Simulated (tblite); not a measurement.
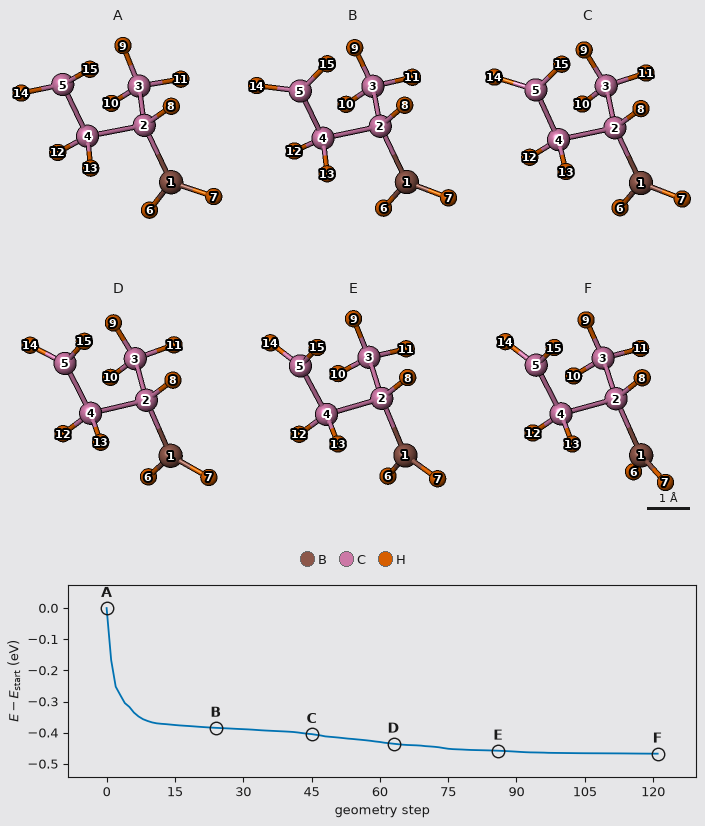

Frames of a relaxation of C4H10B (multiplicity 2), marked on the history of the run. A ball-and-stick model, seen from a free direction.

The calculation used GFN2-xTB geometry optimisation, gas phase in tblite 0.8.0. 

Q: Describe the path.

A: The energy falls by 0.467 eV in 121 geometry steps. The largest move after the best rigid fit is that of H14, 1.07 Å. By element the largest moves are H 1.07 Å, C 0.23 Å, B 0.03 Å. Some distances before and after: C4–C5 1.525 → 1.459 Å, C2–C4 1.542 → 1.589 Å, C5–H15 1.116 → 1.074 Å, C3–H10 1.120 → 1.088 Å. Bond angles that change, for instance: C4–C5–H14 110.8° → 121.1°, C4–C5–H15 110.0° → 120.0°, H14–C5–H15 109.1° → 117.8°. Among other motions, groups turn about B1–C2 by about 35°. From step 0 to 24: H14 moves most (0.25 Å), energy −0.384 eV. From step 24 to 45: H14 moves most (0.39 Å), energy −0.020 eV. From step 45 to 63: H14 moves most (0.38 Å), energy −0.031 eV. From step 63 to 86: H7 moves most (0.28 Å), energy −0.022 eV. From step 86 to 121: H6 moves most (0.30 Å), energy −0.009 eV.

| step | E − E(0), eV |
| --- | --- |
| 0 | 0.0000 |
| 1 | -0.1668 |
| 2 | -0.2524 |
| 3 | -0.2791 |
| 4 | -0.3049 |
| 5 | -0.3173 |
| 6 | -0.3354 |
| 7 | -0.3478 |
| 8 | -0.3567 |
| 9 | -0.3625 |
| 10 | -0.3671 |
| 16 | -0.3766 |
| 22 | -0.3828 |
| 28 | -0.3874 |
| 33 | -0.3913 |
| 39 | -0.3960 |
| 45 | -0.4045 |
| 51 | -0.4158 |
| 57 | -0.4245 |
| 63 | -0.4355 |
| 68 | -0.4406 |
| 74 | -0.4494 |
| 80 | -0.4554 |
| 86 | -0.4579 |
| 92 | -0.4627 |
| 98 | -0.4648 |
| 103 | -0.4657 |
| 109 | -0.4662 |
| 115 | -0.4668 |
| 121 | -0.4674 |

Timing: the GFN2-xTB geometry optimisation behind this (15 atoms in its input) needed 0.4 s on one thread of Arm Neoverse V2, with a peak memory of 0.18 GiB. The host was shared, so the time is rough.
